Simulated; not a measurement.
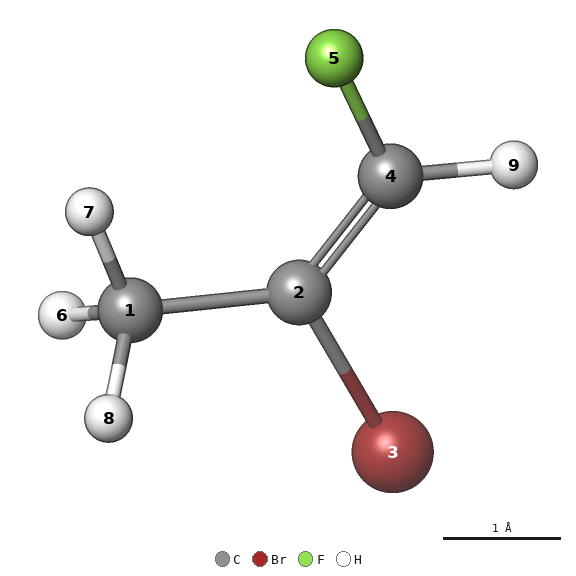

Atoms carry their numbers in the input. Computed geometry: PBE0-D4/def2-TZVP optimisation.

What are the angles C2–C1–H7, C2–C1–H6, C1–C2–Br3, C1–C2–C4, Br3–C2–C4, C2–C4–F5, C2–C4–H9, F5–C4–H9?

```csv
angle,degrees
C2–C1–H7,110.1
C2–C1–H6,110.7
C1–C2–Br3,116.6
C1–C2–C4,126.5
Br3–C2–C4,116.9
C2–C4–F5,120.9
C2–C4–H9,125.7
F5–C4–H9,113.4
```

A run of the PBE0-D4/def2-TZVP relaxation behind this (9 atoms in its input) needed 24 s of wall time on 4 threads of Arm Neoverse V1. The host was shared with other jobs. The program was a development build.
